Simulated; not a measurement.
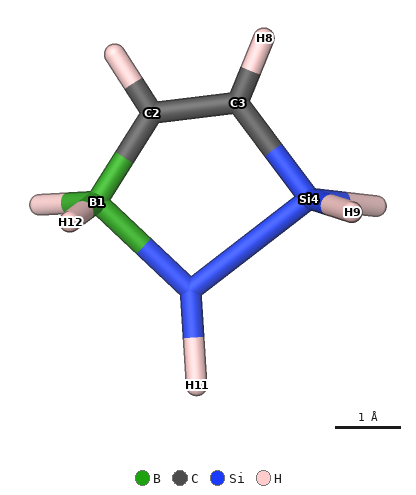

Figure 1. The input geometry (stick view, seen on its broad side; atoms are numbered from 1 in the order of the input).

**Molecular dynamics, with input and output: C2H7BSi2 (part 1 of 5)**

C2H7BSi2, computed with RHF/def2-mTZVP.

It belongs to a series of runs on one base structure; here: dynamics from the highest image of the converged band. Figures and captions count atoms from 1; the log counts them from 0 in places.

## What the program printed
```
Engine: dft, x86_64-unknown-linux-gnu
Functional definition: HF
  exchange = exact_x
  correlation = 0
1257 factors; integrals over basis functions are off by at most 6.1e-4 eV
mean field evaluation 1: about -18560.9097 eV, gradient 3.7e1 eV
mean field evaluation 2: about -18561.1789 eV, gradient 3.6e1 eV
mean field evaluation 4: about -18565.7481 eV, gradient 4.3e0 eV
mean field evaluation 8: about -18565.8406 eV, gradient 1.6e-1 eV
mean field -18565.84092749 eV, -682.2820697064 hartree, gradient 3.0e-5 eV, S^2 0.000000; 0 other end points of the search recorded, 0 dependent functions left out
the calculation of the forces begins
reference -18565.84092749 eV, -682.2820697064 hartree; 26, 26 occupied and 96, 96 virtual orbitals, 1257 factors
md step     0: t =     0.00 fs  T =   100.0 K  F+E_penalty+E_count = -18565.84092749 eV  E_kin = 0.129260 eV  conserved = -18565.71166749 eV  (39 SCF iters)
these checks for a lower state are left out or cut short: starts, cluster_reference, orbital_swaps, neighbouring_geometries, increment
1257 factors; integrals over basis functions are off by at most 6.1e-4 eV
mean field evaluation 16: about -18565.8383 eV, gradient 2.5e-3 eV
mean field -18565.83829351 eV, -682.2819729095 hartree, gradient 1.7e-5 eV, S^2 0.000000; 0 other end points of the search recorded, 0 dependent functions left out
the calculation of the forces begins
reference -18565.83829351 eV, -682.2819729095 hartree; 26, 26 occupied and 96, 96 virtual orbitals, 1257 factors
md step     1: t =     0.50 fs  T =    98.0 K  F+E_penalty+E_count = -18565.83829351 eV  E_kin = 0.126662 eV  conserved = -18565.71163113 eV  (33 SCF iters)
[... from here on the SCF iterations and repeated set-up lines of each step are left out, up to the last step ...]
md step     2: t =     1.00 fs  T =    92.5 K  F+E_penalty+E_count = -18565.83106982 eV  E_kin = 0.119542 eV  conserved = -18565.71152770 eV  (33 SCF iters)
md step     3: t =     1.50 fs  T =    84.7 K  F+E_penalty+E_count = -18565.82088767 eV  E_kin = 0.109500 eV  conserved = -18565.71138758 eV  (33 SCF iters)
md step     4: t =     2.00 fs  T =    76.3 K  F+E_penalty+E_count = -18565.80994429 eV  E_kin = 0.098689 eV  conserved = -18565.71125481 eV  (31 SCF iters)
md step     5: t =     2.50 fs  T =    69.0 K  F+E_penalty+E_count = -18565.80031746 eV  E_kin = 0.089147 eV  conserved = -18565.71117069 eV  (32 SCF iters)
md step     6: t =     3.00 fs  T =    63.6 K  F+E_penalty+E_count = -18565.79332517 eV  E_kin = 0.082168 eV  conserved = -18565.71115762 eV  (31 SCF iters)
md step     7: t =     3.50 fs  T =    60.3 K  F+E_penalty+E_count = -18565.78917890 eV  E_kin = 0.077968 eV  conserved = -18565.71121063 eV  (31 SCF iters)
md step     8: t =     4.00 fs  T =    58.6 K  F+E_penalty+E_count = -18565.78705652 eV  E_kin = 0.075755 eV  conserved = -18565.71130186 eV  (31 SCF iters)
md step     9: t =     4.50 fs  T =    57.4 K  F+E_penalty+E_count = -18565.78553185 eV  E_kin = 0.074138 eV  conserved = -18565.71139365 eV  (32 SCF iters)
md step    10: t =     5.00 fs  T =    55.5 K  F+E_penalty+E_count = -18565.78315994 eV  E_kin = 0.071707 eV  conserved = -18565.71145331 eV  (32 SCF iters)
md step    11: t =     5.50 fs  T =    52.2 K  F+E_penalty+E_count = -18565.77899095 eV  E_kin = 0.067528 eV  conserved = -18565.71146307 eV  (31 SCF iters)
md step    12: t =     6.00 fs  T =    47.5 K  F+E_penalty+E_count = -18565.77285562 eV  E_kin = 0.061433 eV  conserved = -18565.71142302 eV  (32 SCF iters)
md step    13: t =     6.50 fs  T =    41.8 K  F+E_penalty+E_count = -18565.76536858 eV  E_kin = 0.054020 eV  conserved = -18565.71134884 eV  (32 SCF iters)
md step    14: t =     7.00 fs  T =    35.9 K  F+E_penalty+E_count = -18565.75768346 eV  E_kin = 0.046418 eV  conserved = -18565.71126590 eV  (32 SCF iters)
md step    15: t =     7.50 fs  T =    30.9 K  F+E_penalty+E_count = -18565.75109433 eV  E_kin = 0.039893 eV  conserved = -18565.71120102 eV  (32 SCF iters)
md step    16: t =     8.00 fs  T =    27.4 K  F+E_penalty+E_count = -18565.74661433 eV  E_kin = 0.035441 eV  conserved = -18565.71117382 eV  (32 SCF iters)
md step    17: t =     8.50 fs  T =    25.9 K  F+E_penalty+E_count = -18565.74466822 eV  E_kin = 0.033478 eV  conserved = -18565.71119018 eV  (32 SCF iters)
md step    18: t =     9.00 fs  T =    26.1 K  F+E_penalty+E_count = -18565.74500021 eV  E_kin = 0.033759 eV  conserved = -18565.71124075 eV  (31 SCF iters)
md step    19: t =     9.50 fs  T =    27.5 K  F+E_penalty+E_count = -18565.74682375 eV  E_kin = 0.035520 eV  conserved = -18565.71130412 eV  (31 SCF iters)
md step    20: t =    10.00 fs  T =    29.2 K  F+E_penalty+E_count = -18565.74915632 eV  E_kin = 0.037801 eV  conserved = -18565.71135497 eV  (32 SCF iters)
md step    21: t =    10.50 fs  T =    30.8 K  F+E_penalty+E_count = -18565.75121494 eV  E_kin = 0.039842 eV  conserved = -18565.71137336 eV  (32 SCF iters)
md step    22: t =    11.00 fs  T =    32.0 K  F+E_penalty+E_count = -18565.75272519 eV  E_kin = 0.041372 eV  conserved = -18565.71135272 eV  (32 SCF iters)
md step    23: t =    11.50 fs  T =    33.0 K  F+E_penalty+E_count = -18565.75401895 eV  E_kin = 0.042715 eV  conserved = -18565.71130376 eV  (32 SCF iters)
md step    24: t =    12.00 fs  T =    34.5 K  F+E_penalty+E_count = -18565.75586296 eV  E_kin = 0.044611 eV  conserved = -18565.71125166 eV  (41 SCF iters)
md step    25: t =    12.50 fs  T =    37.0 K  F+E_penalty+E_count = -18565.75906608 eV  E_kin = 0.047840 eV  conserved = -18565.71122590 eV  (31 SCF iters)
md step    26: t =    13.00 fs  T =    40.8 K  F+E_penalty+E_count = -18565.76402458 eV  E_kin = 0.052778 eV  conserved = -18565.71124611 eV  (32 SCF iters)
md step    27: t =    13.50 fs  T =    45.7 K  F+E_penalty+E_count = -18565.77042083 eV  E_kin = 0.059109 eV  conserved = -18565.71131158 eV  (32 SCF iters)
md step    28: t =    14.00 fs  T =    50.9 K  F+E_penalty+E_count = -18565.77723530 eV  E_kin = 0.065835 eV  conserved = -18565.71140054 eV  (31 SCF iters)
md step    29: t =    14.50 fs  T =    55.4 K  F+E_penalty+E_count = -18565.78308132 eV  E_kin = 0.071601 eV  conserved = -18565.71148003 eV  (32 SCF iters)
md step    30: t =    15.00 fs  T =    58.2 K  F+E_penalty+E_count = -18565.78671318 eV  E_kin = 0.075193 eV  conserved = -18565.71152054 eV  (33 SCF iters)
md step    31: t =    15.50 fs  T =    58.8 K  F+E_penalty+E_count = -18565.78748771 eV  E_kin = 0.075981 eV  conserved = -18565.71150690 eV  (32 SCF iters)
md step    32: t =    16.00 fs  T =    57.4 K  F+E_penalty+E_count = -18565.78560575 eV  E_kin = 0.074163 eV  conserved = -18565.71144263 eV  (32 SCF iters)
md step    33: t =    16.50 fs  T =    54.7 K  F+E_penalty+E_count = -18565.78206384 eV  E_kin = 0.070717 eV  conserved = -18565.71134712 eV  (32 SCF iters)
md step    34: t =    17.00 fs  T =    51.9 K  F+E_penalty+E_count = -18565.77835185 eV  E_kin = 0.067102 eV  conserved = -18565.71124936 eV  (31 SCF iters)
md step    35: t =    17.50 fs  T =    50.1 K  F+E_penalty+E_count = -18565.77599813 eV  E_kin = 0.064819 eV  conserved = -18565.71117930 eV  (31 SCF iters)
md step    36: t =    18.00 fs  T =    50.2 K  F+E_penalty+E_count = -18565.77609842 eV  E_kin = 0.064939 eV  conserved = -18565.71115898 eV  (32 SCF iters)
md step    37: t =    18.50 fs  T =    52.4 K  F+E_penalty+E_count = -18565.77896957 eV  E_kin = 0.067774 eV  conserved = -18565.71119567 eV  (31 SCF iters)
md step    38: t =    19.00 fs  T =    56.3 K  F+E_penalty+E_count = -18565.78403744 eV  E_kin = 0.072759 eV  conserved = -18565.71127866 eV  (31 SCF iters)
md step    39: t =    19.50 fs  T =    60.8 K  F+E_penalty+E_count = -18565.79000377 eV  E_kin = 0.078621 eV  conserved = -18565.71138257 eV  (32 SCF iters)
md step    40: t =    20.00 fs  T =    64.8 K  F+E_penalty+E_count = -18565.79524628 eV  E_kin = 0.083772 eV  conserved = -18565.71147466 eV  (32 SCF iters)
md step    41: t =    20.50 fs  T =    67.2 K  F+E_penalty+E_count = -18565.79833307 eV  E_kin = 0.086808 eV  conserved = -18565.71152495 eV  (31 SCF iters)
md step    42: t =    21.00 fs  T =    67.3 K  F+E_penalty+E_count = -18565.79849156 eV  E_kin = 0.086976 eV  conserved = -18565.71151600 eV  (32 SCF iters)
md step    43: t =    21.50 fs  T =    65.3 K  F+E_penalty+E_count = -18565.79587802 eV  E_kin = 0.084428 eV  conserved = -18565.71144976 eV  (31 SCF iters)
md step    44: t =    22.00 fs  T =    62.0 K  F+E_penalty+E_count = -18565.79154205 eV  E_kin = 0.080194 eV  conserved = -18565.71134847 eV  (32 SCF iters)
md step    45: t =    22.50 fs  T =    58.7 K  F+E_penalty+E_count = -18565.78707314 eV  E_kin = 0.075825 eV  conserved = -18565.71124852 eV  (32 SCF iters)
md step    46: t =    23.00 fs  T =    56.4 K  F+E_penalty+E_count = -18565.78403411 eV  E_kin = 0.072848 eV  conserved = -18565.71118642 eV  (32 SCF iters)
md step    47: t =    23.50 fs  T =    55.9 K  F+E_penalty+E_count = -18565.78339638 eV  E_kin = 0.072213 eV  conserved = -18565.71118335 eV  (32 SCF iters)
md step    48: t =    24.00 fs  T =    57.2 K  F+E_penalty+E_count = -18565.78521330 eV  E_kin = 0.073977 eV  conserved = -18565.71123593 eV  (32 SCF iters)
md step    49: t =    24.50 fs  T =    59.8 K  F+E_penalty+E_count = -18565.78867022 eV  E_kin = 0.077351 eV  conserved = -18565.71131900 eV  (31 SCF iters)
md step    50: t =    25.00 fs  T =    62.7 K  F+E_penalty+E_count = -18565.79247119 eV  E_kin = 0.081073 eV  conserved = -18565.71139796 eV  (55 SCF iters)
md step    51: t =    25.50 fs  T =    64.9 K  F+E_penalty+E_count = -18565.79537356 eV  E_kin = 0.083930 eV  conserved = -18565.71144403 eV  (33 SCF iters)
md step    52: t =    26.00 fs  T =    65.9 K  F+E_penalty+E_count = -18565.79664083 eV  E_kin = 0.085197 eV  conserved = -18565.71144396 eV  (33 SCF iters)
md step    53: t =    26.50 fs  T =    65.6 K  F+E_penalty+E_count = -18565.79625594 eV  E_kin = 0.084853 eV  conserved = -18565.71140260 eV  (32 SCF iters)
md step    54: t =    27.00 fs  T =    64.6 K  F+E_penalty+E_count = -18565.79485124 eV  E_kin = 0.083512 eV  conserved = -18565.71133908 eV  (33 SCF iters)
md step    55: t =    27.50 fs  T =    63.5 K  F+E_penalty+E_count = -18565.79341177 eV  E_kin = 0.082133 eV  conserved = -18565.71127923 eV  (33 SCF iters)
md step    56: t =    28.00 fs  T =    63.1 K  F+E_penalty+E_count = -18565.79287098 eV  E_kin = 0.081624 eV  conserved = -18565.71124653 eV  (32 SCF iters)
md step    57: t =    28.50 fs  T =    63.8 K  F+E_penalty+E_count = -18565.79374140 eV  E_kin = 0.082487 eV  conserved = -18565.71125416 eV  (31 SCF iters)
md step    58: t =    29.00 fs  T =    65.5 K  F+E_penalty+E_count = -18565.79590759 eV  E_kin = 0.084607 eV  conserved = -18565.71130020 eV  (33 SCF iters)
md step    59: t =    29.50 fs  T =    67.5 K  F+E_penalty+E_count = -18565.79865515 eV  E_kin = 0.087287 eV  conserved = -18565.71136827 eV  (33 SCF iters)
md step    60: t =    30.00 fs  T =    69.2 K  F+E_penalty+E_count = -18565.80092783 eV  E_kin = 0.089495 eV  conserved = -18565.71143288 eV  (33 SCF iters)
md step    61: t =    30.50 fs  T =    69.8 K  F+E_penalty+E_count = -18565.80172759 eV  E_kin = 0.090260 eV  conserved = -18565.71146789 eV  (33 SCF iters)
md step    62: t =    31.00 fs  T =    68.9 K  F+E_penalty+E_count = -18565.80052501 eV  E_kin = 0.089070 eV  conserved = -18565.71145523 eV  (33 SCF iters)
md step    63: t =    31.50 fs  T =    66.6 K  F+E_penalty+E_count = -18565.79754199 eV  E_kin = 0.086150 eV  conserved = -18565.71139161 eV  (32 SCF iters)
md step    64: t =    32.00 fs  T =    63.8 K  F+E_penalty+E_count = -18565.79379895 eV  E_kin = 0.082507 eV  conserved = -18565.71129171 eV  (32 SCF iters)
md step    65: t =    32.50 fs  T =    61.7 K  F+E_penalty+E_count = -18565.79087799 eV  E_kin = 0.079692 eV  conserved = -18565.71118601 eV  (33 SCF iters)
md step    66: t =    33.00 fs  T =    61.4 K  F+E_penalty+E_count = -18565.79044281 eV  E_kin = 0.079331 eV  conserved = -18565.71111131 eV  (33 SCF iters)
md step    67: t =    33.50 fs  T =    63.9 K  F+E_penalty+E_count = -18565.79366459 eV  E_kin = 0.082568 eV  conserved = -18565.71109649 eV  (32 SCF iters)
md step    68: t =    34.00 fs  T =    69.3 K  F+E_penalty+E_count = -18565.80077645 eV  E_kin = 0.089628 eV  conserved = -18565.71114884 eV  (31 SCF iters)
md step    69: t =    34.50 fs  T =    77.1 K  F+E_penalty+E_count = -18565.81096031 eV  E_kin = 0.099710 eV  conserved = -18565.71124999 eV  (33 SCF iters)
md step    70: t =    35.00 fs  T =    86.1 K  F+E_penalty+E_count = -18565.82263154 eV  E_kin = 0.111268 eV  conserved = -18565.71136314 eV  (33 SCF iters)
md step    71: t =    35.50 fs  T =    94.8 K  F+E_penalty+E_count = -18565.83400761 eV  E_kin = 0.122559 eV  conserved = -18565.71144863 eV  (33 SCF iters)
md step    72: t =    36.00 fs  T =   102.3 K  F+E_penalty+E_count = -18565.84372612 eV  E_kin = 0.132247 eV  conserved = -18565.71147891 eV  (33 SCF iters)
md step    73: t =    36.50 fs  T =   108.2 K  F+E_penalty+E_count = -18565.85128202 eV  E_kin = 0.139836 eV  conserved = -18565.71144634 eV  (32 SCF iters)
md step    74: t =    37.00 fs  T =   112.8 K  F+E_penalty+E_count = -18565.85715474 eV  E_kin = 0.145791 eV  conserved = -18565.71136346 eV  (31 SCF iters)
md step    75: t =    37.50 fs  T =   117.1 K  F+E_penalty+E_count = -18565.86261808 eV  E_kin = 0.151361 eV  conserved = -18565.71125701 eV  (31 SCF iters)
md step    76: t =    38.00 fs  T =   122.4 K  F+E_penalty+E_count = -18565.86932289 eV  E_kin = 0.158164 eV  conserved = -18565.71115895 eV  (32 SCF iters)
md step    77: t =    38.50 fs  T =   129.7 K  F+E_penalty+E_count = -18565.87879461 eV  E_kin = 0.167698 eV  conserved = -18565.71109688 eV  (31 SCF iters)
md step    78: t =    39.00 fs  T =   140.0 K  F+E_penalty+E_count = -18565.89199874 eV  E_kin = 0.180913 eV  conserved = -18565.71108611 eV  (32 SCF iters)
md step    79: t =    39.50 fs  T =   153.2 K  F+E_penalty+E_count = -18565.90909895 eV  E_kin = 0.197973 eV  conserved = -18565.71112613 eV  (31 SCF iters)
md step    80: t =    40.00 fs  T =   168.9 K  F+E_penalty+E_count = -18565.92946660 eV  E_kin = 0.218265 eV  conserved = -18565.71120163 eV  (31 SCF iters)
md step    81: t =    40.50 fs  T =   186.2 K  F+E_penalty+E_count = -18565.95192382 eV  E_kin = 0.240636 eV  conserved = -18565.71128791 eV  (40 SCF iters)
md step    82: t =    41.00 fs  T =   204.1 K  F+E_penalty+E_count = -18565.97513532 eV  E_kin = 0.263777 eV  conserved = -18565.71135851 eV  (40 SCF iters)
md step    83: t =    41.50 fs  T =   221.8 K  F+E_penalty+E_count = -18565.99802821 eV  E_kin = 0.286635 eV  conserved = -18565.71139312 eV  (38 SCF iters)
md step    84: t =    42.00 fs  T =   238.8 K  F+E_penalty+E_count = -18566.02011224 eV  E_kin = 0.308728 eV  conserved = -18565.71138445 eV  (47 SCF iters)
md step    85: t =    42.50 fs  T =   255.5 K  F+E_penalty+E_count = -18566.04159144 eV  E_kin = 0.330249 eV  conserved = -18565.71134226 eV  (38 SCF iters)
md step    86: t =    43.00 fs  T =   272.3 K  F+E_penalty+E_count = -18566.06320874 eV  E_kin = 0.351917 eV  conserved = -18565.71129161 eV  (38 SCF iters)
md step    87: t =    43.50 fs  T =   289.8 K  F+E_penalty+E_count = -18566.08585623 eV  E_kin = 0.374592 eV  conserved = -18565.71126391 eV  (37 SCF iters)
md step    88: t =    44.00 fs  T =   308.5 K  F+E_penalty+E_count = -18566.11009171 eV  E_kin = 0.398808 eV  conserved = -18565.71128355 eV  (37 SCF iters)
md step    89: t =    44.50 fs  T =   328.3 K  F+E_penalty+E_count = -18566.13576568 eV  E_kin = 0.424408 eV  conserved = -18565.71135730 eV  (38 SCF iters)
md step    90: t =    45.00 fs  T =   348.5 K  F+E_penalty+E_count = -18566.16192105 eV  E_kin = 0.450449 eV  conserved = -18565.71147221 eV  (37 SCF iters)
md step    91: t =    45.50 fs  T =   367.8 K  F+E_penalty+E_count = -18566.18699346 eV  E_kin = 0.475390 eV  conserved = -18565.71160387 eV  (36 SCF iters)
md step    92: t =    46.00 fs  T =   384.9 K  F+E_penalty+E_count = -18566.20919185 eV  E_kin = 0.497464 eV  conserved = -18565.71172834 eV  (36 SCF iters)
md step    93: t =    46.50 fs  T =   398.5 K  F+E_penalty+E_count = -18566.22687686 eV  E_kin = 0.515047 eV  conserved = -18565.71183017 eV  (36 SCF iters)
md step    94: t =    47.00 fs  T =   407.6 K  F+E_penalty+E_count = -18566.23880490 eV  E_kin = 0.526900 eV  conserved = -18565.71190496 eV  (36 SCF iters)
md step    95: t =    47.50 fs  T =   411.8 K  F+E_penalty+E_count = -18566.24420500 eV  E_kin = 0.532252 eV  conserved = -18565.71195348 eV  (36 SCF iters)
md step    96: t =    48.00 fs  T =   410.6 K  F+E_penalty+E_count = -18566.24275995 eV  E_kin = 0.530785 eV  conserved = -18565.71197492 eV  (36 SCF iters)
md step    97: t =    48.50 fs  T =   404.3 K  F+E_penalty+E_count = -18566.23459980 eV  E_kin = 0.522639 eV  conserved = -18565.71196073 eV  (35 SCF iters)
md step    98: t =    49.00 fs  T =   393.4 K  F+E_penalty+E_count = -18566.22039832 eV  E_kin = 0.508503 eV  conserved = -18565.71189494 eV  (37 SCF iters)
md step    99: t =    49.50 fs  T =   378.9 K  F+E_penalty+E_count = -18566.20157527 eV  E_kin = 0.489813 eV  conserved = -18565.71176223 eV  (37 SCF iters)
md step   100: t =    50.00 fs  T =   362.8 K  F+E_penalty+E_count = -18566.18048702 eV  E_kin = 0.468925 eV  conserved = -18565.71156211 eV  (37 SCF iters)
md step   101: t =    50.50 fs  T =   347.4 K  F+E_penalty+E_count = -18566.16039713 eV  E_kin = 0.449074 eV  conserved = -18565.71132331 eV  (37 SCF iters)
md step   102: t =    51.00 fs  T =   335.7 K  F+E_penalty+E_count = -18566.14503871 eV  E_kin = 0.433935 eV  conserved = -18565.71110355 eV  (37 SCF iters)
md step   103: t =    51.50 fs  T =   330.2 K  F+E_penalty+E_count = -18566.13777268 eV  E_kin = 0.426802 eV  conserved = -18565.71097030 eV  (37 SCF iters)
md step   104: t =    52.00 fs  T =   332.4 K  F+E_penalty+E_count = -18566.14061514 eV  E_kin = 0.429645 eV  conserved = -18565.71097058 eV  (37 SCF iters)
md step   105: t =    52.50 fs  T =   342.3 K  F+E_penalty+E_count = -18566.15356203 eV  E_kin = 0.442454 eV  conserved = -18565.71110843 eV  (37 SCF iters)
md step   106: t =    53.00 fs  T =   358.3 K  F+E_penalty+E_count = -18566.17452904 eV  E_kin = 0.463184 eV  conserved = -18565.71134547 eV  (37 SCF iters)
md step   107: t =    53.50 fs  T =   377.8 K  F+E_penalty+E_count = -18566.19990219 eV  E_kin = 0.488280 eV  conserved = -18565.71162216 eV  (37 SCF iters)
md step   108: t =    54.00 fs  T =   397.3 K  F+E_penalty+E_count = -18566.22540767 eV  E_kin = 0.513525 eV  conserved = -18565.71188241 eV  (35 SCF iters)
md step   109: t =    54.50 fs  T =   413.8 K  F+E_penalty+E_count = -18566.24695892 eV  E_kin = 0.534874 eV  conserved = -18565.71208525 eV  (36 SCF iters)
md step   110: t =    55.00 fs  T =   424.8 K  F+E_penalty+E_count = -18566.26129894 eV  E_kin = 0.549093 eV  conserved = -18565.71220559 eV  (40 SCF iters)
md step   111: t =    55.50 fs  T =   428.7 K  F+E_penalty+E_count = -18566.26642234 eV  E_kin = 0.554192 eV  conserved = -18565.71223051 eV  (37 SCF iters)
md step   112: t =    56.00 fs  T =   425.2 K  F+E_penalty+E_count = -18566.26181923 eV  E_kin = 0.549662 eV  conserved = -18565.71215686 eV  (37 SCF iters)
md step   113: t =    56.50 fs  T =   415.1 K  F+E_penalty+E_count = -18566.24854988 eV  E_kin = 0.536556 eV  conserved = -18565.71199399 eV  (37 SCF iters)
md step   114: t =    57.00 fs  T =   400.2 K  F+E_penalty+E_count = -18566.22911578 eV  E_kin = 0.517351 eV  conserved = -18565.71176445 eV  (37 SCF iters)
md step   115: t =    57.50 fs  T =   383.4 K  F+E_penalty+E_count = -18566.20711125 eV  E_kin = 0.495609 eV  conserved = -18565.71150199 eV  (37 SCF iters)
md step   116: t =    58.00 fs  T =   367.8 K  F+E_penalty+E_count = -18566.18668819 eV  E_kin = 0.475442 eV  conserved = -18565.71124628 eV  (37 SCF iters)
md step   117: t =    58.50 fs  T =   356.6 K  F+E_penalty+E_count = -18566.17192039 eV  E_kin = 0.460885 eV  conserved = -18565.71103554 eV  (37 SCF iters)
md step   118: t =    59.00 fs  T =   352.2 K  F+E_penalty+E_count = -18566.16618961 eV  E_kin = 0.455291 eV  conserved = -18565.71089840 eV  (29 SCF iters)
md step   119: t =    59.50 fs  T =   356.5 K  F+E_penalty+E_count = -18566.17172168 eV  E_kin = 0.460873 eV  conserved = -18565.71084831 eV  (30 SCF iters)
md step   120: t =    60.00 fs  T =   370.2 K  F+E_penalty+E_count = -18566.18936619 eV  E_kin = 0.478485 eV  conserved = -18565.71088133 eV  (30 SCF iters)
```

The run behind this (12 atoms in its input) took 5.4 min on 2 threads of Intel Xeon Platinum 8488C (Sapphire Rapids), with a peak memory of 0.28 GiB. Launch command: `dft run input.yaml --threads 2 --pin off --max-ram 3072MiB --backend cpu --events-out ev --progress --plain --runs-dir out`. The host was shared, and the program was a development build.
